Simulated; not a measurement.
## Molecular dynamics of CH7NO3Si (part 1 of 2)

The run: molecular dynamics of CH7NO3Si. Method and program: RKS B3LYP/6-31G*.

One setting was made poor on purpose. It belongs to a series of runs on one base structure; here: dynamics from the start. Figures and captions count atoms from 1; the log counts them from 0 in places.

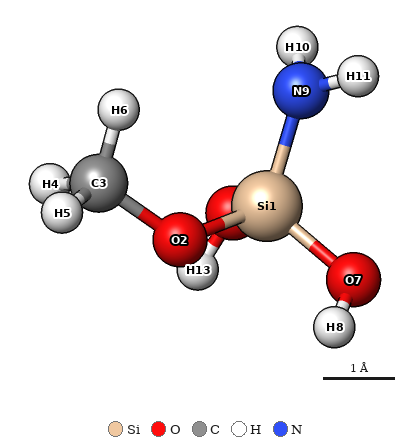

The input geometry (ball-and-stick view, seen at a tilt; atoms are numbered from 1 in the order of the input). Bond lengths as drawn: C–H 1.09 to 1.10 Å, C–O 1.42 Å, H–N 1.01 Å, H–O 0.97 Å, N–Si 1.71 Å and O–Si 1.66 Å.

The input:
```yaml
crystal:
  periodic: [false, false, false]
  atoms:
    - { symbol: Si, position_ang: [-0.190847, -0.12117, -0.068548] }
    - { symbol: O, position_ang: [-0.005712, -0.513177, 1.533228] }
    - { symbol: C, position_ang: [-1.016578, -0.284214, 2.507139] }
    - { symbol: H, position_ang: [-1.830804, -1.016045, 2.413783] }
    - { symbol: H, position_ang: [-0.565639, -0.39209, 3.498697] }
    - { symbol: H, position_ang: [-1.437023, 0.724132, 2.411056] }
    - { symbol: O, position_ang: [1.363843, -0.173592, -0.635489] }
    - { symbol: H, position_ang: [1.996747, -0.480595, 0.029719] }
    - { symbol: "N", position_ang: [-0.898897, 1.41183, -0.341838] }
    - { symbol: H, position_ang: [-1.753941, 1.460544, -0.880761] }
    - { symbol: H, position_ang: [-0.29536, 2.201029, -0.532799] }
    - { symbol: O, position_ang: [-1.220647, -1.185361, -0.813347] }
    - { symbol: H, position_ang: [-1.083641, -2.113889, -0.578741] }
basis:
  gaussian: { orbitals: "6-31G*" }
hamiltonian:
  xc: b3lyp
md:
  timestep: 2.5
  n_steps: 40
  ensemble: nve
  temperature: 700.0
  initial_velocities: maxwell_boltzmann
  seed: 259970
```

Run on 4 threads of Arm Neoverse V1, 24 GiB of memory available, shared host.

Launched with:
```bash
dft run input.yaml --threads 4 --pin off --max-ram 5120MiB --backend cpu --events-out ev --progress --plain --runs-dir out
```

Output:
```
Engine: dft, aarch64-unknown-linux-gnu
Functional definition: B3LYP
  parameter a0 = 0.2
  parameter ax = 0.72
  parameter ac = 0.81
  exchange = (1 - a0 - ax)*slater_x + ax*b88_x + a0*exact_x
  correlation = (1 - ac)*vwn_rpa_c + ac*lyp_c
1151 factors; integrals over basis functions are off by at most 3.9e-4 eV
mean field evaluation 1: about -16648.7328 eV, gradient 9.3e1 eV
mean field evaluation 2: about -16634.3125 eV, gradient 1.3e2 eV
mean field evaluation 4: about -16663.8173 eV, gradient 3.9e0 eV
mean field evaluation 8: about -16663.8682 eV, gradient 3.2e-2 eV
mean field -16663.86822205 eV, -612.3858619846 hartree, gradient 2.8e-5 eV, S^2 0.000000; 0 other end points of the search recorded, 0 dependent functions left out
the calculation of the forces begins
reference -16663.86845948 eV, -612.3858707102 hartree; 29, 29 occupied and 79, 79 virtual orbitals, 1151 factors
md step     0: t =     0.00 fs  T =   700.0 K  F+E_penalty+E_count = -16663.86822205 eV  E_kin = 0.995302 eV  conserved = -16662.87292005 eV  (25 SCF iters)
these checks for a lower state are left out or cut short: starts, cluster_reference, orbital_swaps, neighbouring_geometries, increment
1151 factors; integrals over basis functions are off by at most 4.5e-4 eV
mean field evaluation 16: about -16662.3258 eV, gradient 1.1e1 eV
mean field -16662.77200862 eV, -612.3455768841 hartree, gradient 9.0e-6 eV, S^2 0.000000; 0 other end points of the search recorded, 0 dependent functions left out
[... from here on the field's lines of each further geometry are left out, up to the last ...]
md step     1: t =     2.50 fs  T =   370.7 K  F+E_penalty+E_count = -16662.77200862 eV  E_kin = 0.527148 eV  conserved = -16662.24486109 eV  (30 SCF iters)
md step     2: t =     5.00 fs  T =   492.4 K  F+E_penalty+E_count = -16663.18027343 eV  E_kin = 0.700066 eV  conserved = -16662.48020746 eV  (30 SCF iters)
md step     3: t =     7.50 fs  T =   690.4 K  F+E_penalty+E_count = -16662.09441643 eV  E_kin = 0.981633 eV  conserved = -16661.11278294 eV  (29 SCF iters)
md step     4: t =    10.00 fs  T =  1939.2 K  F+E_penalty+E_count = -16660.03226133 eV  E_kin = 2.757336 eV  conserved = -16657.27492553 eV  (35 SCF iters)
md step     5: t =    12.50 fs  T =  1092.3 K  F+E_penalty+E_count = -16657.85929974 eV  E_kin = 1.553146 eV  conserved = -16656.30615356 eV  (41 SCF iters)
md step     6: t =    15.00 fs  T =   566.5 K  F+E_penalty+E_count = -16656.40021252 eV  E_kin = 0.805545 eV  conserved = -16655.59466770 eV  (41 SCF iters)
md step     7: t =    17.50 fs  T =  1861.0 K  F+E_penalty+E_count = -16656.94001408 eV  E_kin = 2.646150 eV  conserved = -16654.29386389 eV  (39 SCF iters)
md step     8: t =    20.00 fs  T = 15275.9 K  F+E_penalty+E_count = -16650.44349225 eV  E_kin = 21.720203 eV  conserved = -16628.72328879 eV  (38 SCF iters)
md step     9: t =    22.50 fs  T = 74211.7 K  F+E_penalty+E_count = -16653.35789198 eV  E_kin = 105.518585 eV  conserved = -16547.83930714 eV  (75 SCF iters)
md step    10: t =    25.00 fs  T = 255637.3 K  F+E_penalty+E_count = -16629.40601889 eV  E_kin = 363.480385 eV  conserved = -16265.92563402 eV  (48 SCF iters)
md step    11: t =    27.50 fs  T = 856404.7 K  F+E_penalty+E_count = -16647.66706958 eV  E_kin = 1217.687512 eV  conserved = -15429.97955769 eV  (61 SCF iters)
md step    12: t =    30.00 fs  T = 854821.0 K  F+E_penalty+E_count = -16645.04106801 eV  E_kin = 1215.435848 eV  conserved = -15429.60522024 eV  (46 SCF iters)
md step    13: t =    32.50 fs  T = 853514.6 K  F+E_penalty+E_count = -16643.29423685 eV  E_kin = 1213.578190 eV  conserved = -15429.71604642 eV  (56 SCF iters)
md step    14: t =    35.00 fs  T = 852860.9 K  F+E_penalty+E_count = -16642.32845373 eV  E_kin = 1212.648736 eV  conserved = -15429.67971820 eV  (56 SCF iters)
md step    15: t =    37.50 fs  T = 851046.7 K  F+E_penalty+E_count = -16640.99739715 eV  E_kin = 1210.069204 eV  conserved = -15430.92819284 eV  (69 SCF iters)
md step    16: t =    40.00 fs  T = 850588.0 K  F+E_penalty+E_count = -16639.46094275 eV  E_kin = 1209.417048 eV  conserved = -15430.04389475 eV  (86 SCF iters)
md step    17: t =    42.50 fs  T = 852321.5 K  F+E_penalty+E_count = -16638.91434840 eV  E_kin = 1211.881897 eV  conserved = -15427.03245127 eV  (187 SCF iters)
md step    18: t =    45.00 fs  T = 851276.1 K  F+E_penalty+E_count = -16637.71790592 eV  E_kin = 1210.395412 eV  conserved = -15427.32249424 eV  (450 SCF iters)
md step    19: t =    47.50 fs  T = 850427.5 K  F+E_penalty+E_count = -16636.43403226 eV  E_kin = 1209.188902 eV  conserved = -15427.24513001 eV  (693 SCF iters)
md step    20: t =    50.00 fs  T = 849473.7 K  F+E_penalty+E_count = -16634.76382731 eV  E_kin = 1207.832629 eV  conserved = -15426.93119803 eV  (251 SCF iters)
md step    21: t =    52.50 fs  T = 849077.7 K  F+E_penalty+E_count = -16634.24285328 eV  E_kin = 1207.269671 eV  conserved = -15426.97318226 eV  (307 SCF iters)
md step    22: t =    55.00 fs  T = 849634.1 K  F+E_penalty+E_count = -16635.03575175 eV  E_kin = 1208.060739 eV  conserved = -15426.97501248 eV  (369 SCF iters)
md step    23: t =    57.50 fs  T = 849424.1 K  F+E_penalty+E_count = -16634.81792411 eV  E_kin = 1207.762161 eV  conserved = -15427.05576363 eV  (515 SCF iters)
md step    24: t =    60.00 fs  T = 850179.4 K  F+E_penalty+E_count = -16634.94934852 eV  E_kin = 1208.836101 eV  conserved = -15426.11324812 eV  (417 SCF iters)
md step    25: t =    62.50 fs  T = 849802.0 K  F+E_penalty+E_count = -16634.45115341 eV  E_kin = 1208.299478 eV  conserved = -15426.15167580 eV  (379 SCF iters)
md step    26: t =    65.00 fs  T = 850521.6 K  F+E_penalty+E_count = -16635.40892704 eV  E_kin = 1209.322658 eV  conserved = -15426.08626943 eV  (453 SCF iters)
md step    27: t =    67.50 fs  T = 851645.7 K  F+E_penalty+E_count = -16637.79568347 eV  E_kin = 1210.920991 eV  conserved = -15426.87469262 eV  (355 SCF iters)
md step    28: t =    70.00 fs  T = 866655.0 K  F+E_penalty+E_count = -16630.41473468 eV  E_kin = 1232.262062 eV  conserved = -15398.15267266 eV  (410 SCF iters)
md step    29: t =    72.50 fs  T = 922945.3 K  F+E_penalty+E_count = -16632.09448921 eV  E_kin = 1312.299007 eV  conserved = -15319.79548231 eV  (728 SCF iters)
md step    30: t =    75.00 fs  T = 923255.4 K  F+E_penalty+E_count = -16632.75280325 eV  E_kin = 1312.739957 eV  conserved = -15320.01284685 eV  (468 SCF iters)
md step    31: t =    77.50 fs  T = 922052.7 K  F+E_penalty+E_count = -16631.53552869 eV  E_kin = 1311.029811 eV  conserved = -15320.50571777 eV  (427 SCF iters)
md step    32: t =    80.00 fs  T = 922199.0 K  F+E_penalty+E_count = -16631.58277759 eV  E_kin = 1311.237905 eV  conserved = -15320.34487282 eV  (506 SCF iters)
md step    33: t =    82.50 fs  T = 921818.5 K  F+E_penalty+E_count = -16630.97359741 eV  E_kin = 1310.696795 eV  conserved = -15320.27680294 eV  (462 SCF iters)
md step    34: t =    85.00 fs  T = 922567.6 K  F+E_penalty+E_count = -16632.21972231 eV  E_kin = 1311.761970 eV  conserved = -15320.45775233 eV  (534 SCF iters)
md step    35: t =    87.50 fs  T = 923386.0 K  F+E_penalty+E_count = -16633.25083308 eV  E_kin = 1312.925625 eV  conserved = -15320.32520869 eV  (623 SCF iters)
md step    36: t =    90.00 fs  T = 930116.1 K  F+E_penalty+E_count = -16626.16315331 eV  E_kin = 1322.494879 eV  conserved = -15303.66827425 eV  (612 SCF iters)
md step    37: t =    92.50 fs  T = 965114.6 K  F+E_penalty+E_count = -16627.13140387 eV  E_kin = 1372.257787 eV  conserved = -15254.87361697 eV  (940 SCF iters)
md step    38: t =    95.00 fs  T = 965021.4 K  F+E_penalty+E_count = -16627.52906745 eV  E_kin = 1372.125351 eV  conserved = -15255.40371634 eV  (651 SCF iters)
md step    39: t =    97.50 fs  T = 965121.5 K  F+E_penalty+E_count = -16627.52181532 eV  E_kin = 1372.267627 eV  conserved = -15255.25418831 eV  (523 SCF iters)
the calculation of the forces begins
reference -16626.94674819 eV, -611.0290228465 hartree; 29, 29 occupied and 79, 79 virtual orbitals, 1142 factors
1142 factors; integrals over basis functions are off by at most 5.5e-4 eV
mean field evaluation 1280: about -16504.6672 eV, gradient 1.7e2 eV
mean field evaluation 1312: about -16626.9289 eV, gradient 6.6e-3 eV
mean field evaluation 1344: about -16626.9459 eV, gradient 2.1e-3 eV
mean field evaluation 1376: about -16598.5916 eV, gradient 4.3e1 eV
mean field evaluation 1408: about -16626.9462 eV, gradient 2.4e-3 eV
mean field evaluation 1440: about -16624.6305 eV, gradient 2.5e1 eV
mean field evaluation 1472: about -16626.9460 eV, gradient 1.7e-4 eV
mean field evaluation 1504: about -16626.9436 eV, gradient 2.6e-1 eV
mean field evaluation 1536: about -16626.9447 eV, gradient 8.1e-2 eV
mean field evaluation 1568: about -16626.9443 eV, gradient 1.1e-1 eV
mean field evaluation 1600: about -16626.9443 eV, gradient 1.1e-1 eV
mean field -16626.94597690 eV, -611.0289945022 hartree, gradient 1.8e-10 eV, S^2 0.000000; 11 other end points of the search recorded, 0 dependent functions left out
the calculation of the forces begins
reference -16626.94674819 eV, -611.0290228465 hartree; 29, 29 occupied and 79, 79 virtual orbitals, 1142 factors
md step    40: t =   100.00 fs  T = 964873.5 K  F+E_penalty+E_count = -16626.94597690 eV  E_kin = 1371.915089 eV  conserved = -15255.03088767 eV  (2170 SCF iters)
```

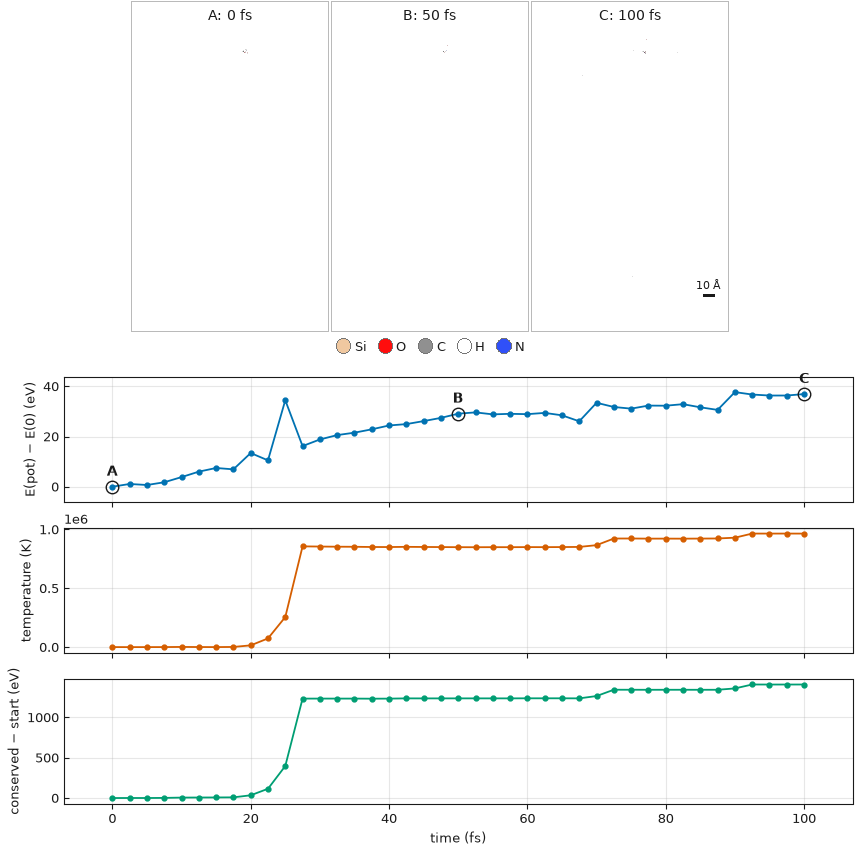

Frames of the molecular dynamics (ball-and-stick, seen at a tilt) above the curves, on which the letters mark them. The trajectory kept here has 41 frames over 100 fs. The temperature starts at 700 K, ranges from 371 to 965121 K and averages 900709 K over the second half. The potential energy ends 36.922 eV above its first value. The conserved quantity stays within 1400 eV. After an unweighted best fit of the last frame on the first, the root-mean-square displacement is 96.24 Å, and H8 has moved furthest (315.94 Å).

```
Total energy: -16626.94674819 eV, -611.0290228465 hartree
Atom 0 at     0.529945     1.048045     0.925201 Å, force    -1.934257    -3.665555    -2.788326 eV/Å
Atom 1 at     0.208486    -0.605835     1.802802 Å, force     3.115383     2.303876    -1.951654 eV/Å
Atom 2 at    -0.141332    -0.960952     3.137370 Å, force    -4.706244     1.918542    -0.360278 eV/Å
Atom 3 at   -11.663953    -1.800817    -0.084290 Å, force     0.001432     0.000635    -0.000150 eV/Å
Atom 4 at    -1.309618    -1.072277     2.552157 Å, force     1.660543    -2.776213     2.180505 eV/Å
Atom 5 at    -0.813264    -0.122874     3.873880 Å, force     3.585077    -1.440020    -0.762141 eV/Å
Atom 6 at    -8.335765    16.164580    -7.305748 Å, force     0.000335    -0.000652     0.000286 eV/Å
Atom 7 at   149.302673  -275.539509   124.235839 Å, force    -0.000004     0.000007    -0.000005 eV/Å
Atom 8 at     1.168332    -1.573588     3.094643 Å, force    -3.535349     1.621097    -0.210716 eV/Å
Atom 9 at   -79.050585    -8.908612   -74.765459 Å, force     0.000007    -0.000003     0.000005 eV/Å
Atom 10 at    15.679033    23.266571   -30.331934 Å, force    -0.000402    -0.000326     0.000464 eV/Å
Atom 11 at    -0.323152     0.322996    -0.747465 Å, force     1.827127     1.195571     2.176732 eV/Å
Atom 12 at    -0.044152    -0.257390    -1.523429 Å, force    -0.013650     0.843042     1.715278 eV/Å
Dipole moment:     0.968309    -1.224830     0.898320 e Å
```

Trajectory as extended XYZ (Å, eV, eV/Å), 16 of the 41 frames kept, from step=0 to step=40:
```
13
Properties=species:S:1:pos:R:3:forces:R:3 step=0 time_fs=0.0 energy=-16663.86822 temperature=700.0
Si   -0.1908   -0.1212   -0.0685   -0.0020  -0.0037   0.0140
O    -0.0057   -0.5132    1.5332    0.0001   0.0042  -0.0031
C    -1.0166   -0.2842    2.5071   -0.0067  -0.0058   0.0026
H    -1.8308   -1.0160    2.4138    0.0063   0.0066   0.0008
H    -0.5656   -0.3921    3.4987   -0.0005   0.0037  -0.0069
H    -1.4370    0.7241    2.4111    0.0028  -0.0067  -0.0010
O     1.3638   -0.1736   -0.6355    0.0174  -0.0037   0.0023
H     1.9967   -0.4806    0.0297   -0.0125   0.0026  -0.0065
N    -0.8989    1.4118   -0.3418   -0.0048   0.0009   0.0013
H    -1.7539    1.4605   -0.8808   -0.0007  -0.0004  -0.0025
H    -0.2954    2.2010   -0.5328    0.0015   0.0005   0.0006
O    -1.2206   -1.1854   -0.8133    0.0038  -0.0124   0.0037
H    -1.0836   -2.1139   -0.5787   -0.0047   0.0141  -0.0051
13
Properties=species:S:1:pos:R:3:forces:R:3 step=3 time_fs=7.5 energy=-16662.09442 temperature=690.4
Si   -0.1618   -0.1332   -0.0622   -1.8196   1.4942  -0.2795
O     0.0188   -0.5535    1.5700   -0.7846   1.1677  -1.5594
C    -1.0458   -0.2564    2.5061   -0.6983  -4.5442  -0.2898
H    -1.8355   -1.1987    2.4576    1.3799   2.5712  -0.0322
H    -0.5157   -0.4539    3.4017    0.0709   0.2988   1.5703
H    -1.5417    0.6954    2.5281   -0.0391   0.6627  -0.6945
O     1.3799   -0.1326   -0.6380   -6.6531   7.2289  -8.0154
H     1.7729   -0.6158   -0.1087    7.4376  -7.7982   8.3304
N    -0.8981    1.4435   -0.3756   -3.8169  -5.0665   0.4460
H    -1.7826    1.3237   -0.9705    1.7460   0.4114   1.2154
H    -0.4022    2.1867   -0.6588    2.4572   3.3510  -1.2694
O    -1.2599   -1.1812   -0.8189    0.9302   0.4191   0.6824
H    -1.1577   -2.0659   -0.4384   -0.2102  -0.1961  -0.1041
```

Time and hardware: the B3LYP/6-31G* dynamics run behind this (13 atoms in its input) took 10 min on 4 threads of Arm Neoverse V1. The machine was shared, and the program was a development build.
